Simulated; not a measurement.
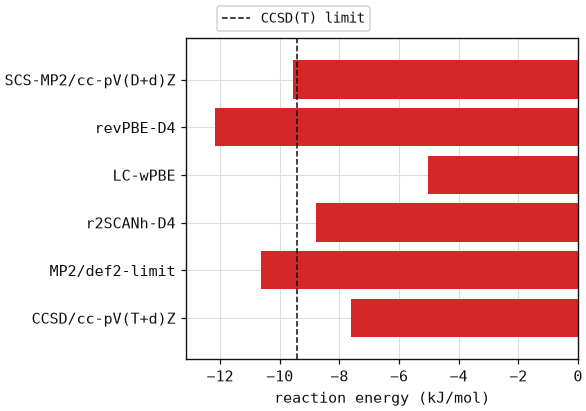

Electronic reaction energy of CH₆OSSi (CO[SiH2]S) + CH₄S (CS) → C₂H₈OSSi (CO[SiH2]SC) + H₂S (S) (SMILES in brackets) at several levels (functionals in def2-TZVPP unless a basis is named), isolated molecules at PBE0-D4 triple-zeta geometries, minima by their frequencies, no zero-point or thermal terms. The line is frozen-core CCSD(T) at the basis limit (MP2 extrapolated from triple and quadruple zeta, plus CCSD(T) less MP2 in a smaller set). No dispersion term is added to LC-wPBE. The distance of SCS-MP2/cc-pV(D+d)Z and CCSD/cc-pV(T+d)Z to the limit includes basis error.

Q: What do zero-point energy and temperature add?

A: Zero-point change −2.2 kJ/mol; at 298.15 K and 1 bar the CCSD(T) limit plus thermal terms gives an enthalpy of reaction of −9.7 and a free energy of −6.0 kJ/mol (harmonic PBE0-D4 modes, ideal gas).

Q: Give the values.

A:
```tsv
level	kJ/mol	less CCSD(T) limit
SCS-MP2/cc-pV(D+d)Z	−9.6	−0.1
revPBE-D4	−12.2	−2.7
LC-wPBE	−5.0	4.4
r2SCANh-D4	−8.8	0.6
MP2/def2-limit	−10.6	−1.2
CCSD/cc-pV(T+d)Z	−7.6	1.8
CCSD(T) limit	−9.4	0.0
```

Note: one conformer of each flexible molecule.
